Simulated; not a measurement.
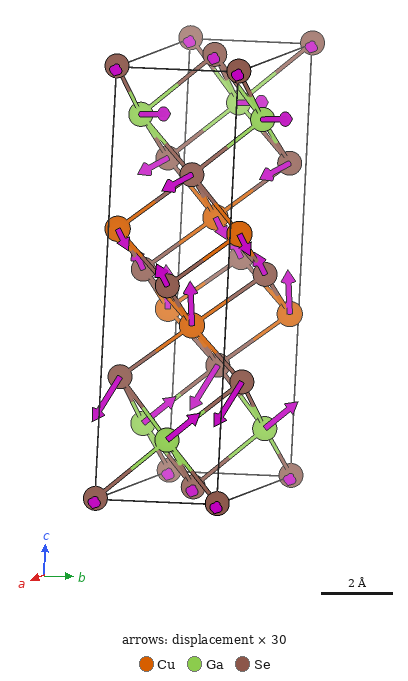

A relaxation of crystalline GaCuSe2 (a generated structure, set up in P1). The starting structure is drawn; purple arrows show the displacements (the part carried along by the change of the cell is left out), magnified 30 times.

The picture is a ball-and-stick view of the larger cell on standard axes (2 times the calculation's cell), seen slightly off an axis.

Case: shaken.

Computed with DFT, PBEsol, plane waves, PAW. (plane-wave cutoff 420 eV; k-point mesh 6 × 6 × 6; occupations fermi dirac; smearing width 0.05 eV; no spin polarisation; cell and atoms relaxed; force threshold 0.01 eV/Å; at most 120 steps)

Describe the change and its energy.

Answer. A Se atom moves most relative to the cell: 0.052 Å along [0 −2 −1]. By element the largest moves are Se 0.052 Å, Ga 0.049 Å, Cu 0.044 Å. The drawn cell changes as follows: a 6.386 → 6.379 Å (−0.1 %), b 3.650 → 3.684 Å (+0.9 %), c 12.218 → 12.310 Å (+0.8 %), α 89.9° → 90.0°, β 98.8° → 100.0°, γ 89.3° → 90.0°; the volume changes by +1.2 %. Near-neighbour distances that change, for instance: Cu–Se 2.498 → 2.599 Å, Ga–Se 2.534 → 2.624 Å, Ga–Se 2.606 → 2.689 Å, Ga–Se 2.708 → 2.626 Å. Among the angles between lasting bonds that change: Cu–Se–Ga 175.4° → 179.2°, Cu–Se–Ga 175.8° → 179.2°, Se–Ga–Se 86.2° → 89.1°. The space group (tolerance 0.01 Å) goes from P1 (No. 1) to R-3m (No. 166). Over 4 accepted moves (5 points after the start) the energy falls by 46.9 meV per cell of the calculation. The largest force component goes from 0.28 to 0.0036 eV/Å. Pressure: 1.27 GPa at the start and −0.01 GPa at the end. The SCF was repeated once at an unchanged geometry on a basis and grid sized afresh for the cell, which shifted the energy by 0.4 meV per cell of the calculation at most. Cost: 81 s on 4 threads of Intel(R) Xeon(R) 6975P-C (Granite Rapids), with other jobs on the host, peak memory 1.2 GiB.
